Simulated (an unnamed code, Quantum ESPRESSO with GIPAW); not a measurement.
# Telling kinds of silicon apart in Li₆Si₈O₁₉ glass

Silicate glass of composition Li₆Si₈O₁₉, as a cell of 33 atoms that classical molecular dynamics quenched from the melt and PBE relaxed. Each point is one Si atom, with its shielding from a GIPAW calculation (PBE, Quantum ESPRESSO), turned into a shift against tetramethylsilane by a line through measured crystals, and the mean angle at its bridging oxygens. Qⁿ stands for a tetrahedron with n bridging oxygens.

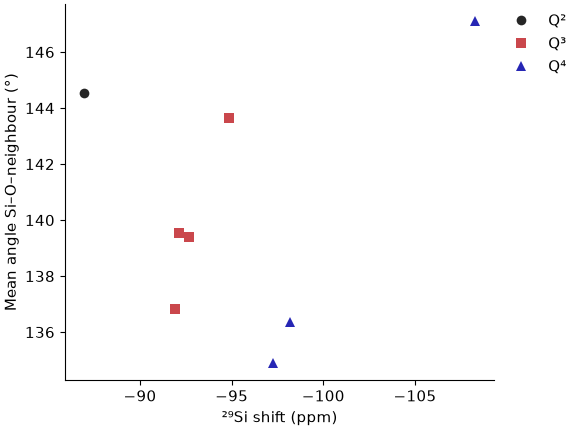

Q³ averages −92.9 ppm and Q⁴ −101.2 ppm. The two don't overlap on this axis. Within each kind the shift falls as the angle opens, by 0.82 ppm a degree (correlation −0.97). Real glasses cool far more slowly; the model shows how kinds of atom differ, and its counts of them shouldn't be taken over.

Measured cost of this study's runs, whether or not they are used above (PBE, Li6Si8O19, 33 atoms, k-mesh 2×2×2), on shared hosts:

| program | run | cutoff | hardware | wall time |
| --- | --- | --- | --- | --- |
| unnamed code | cell relaxation | 420 eV | 4 threads of Intel Xeon Platinum 8375C at 2.90GHz (Ice Lake) | 2.5 min |
| unnamed code | SCF and fields at the nuclei | 420 eV | 4 threads of Intel Xeon Platinum 8375C at 2.90GHz (Ice Lake) | 8.2 s |

Each time is that of one step. Some steps read the files of earlier runs, which need not all be listed here.

[This study's Quantum ESPRESSO runs used a patched development version (8.0dev).]
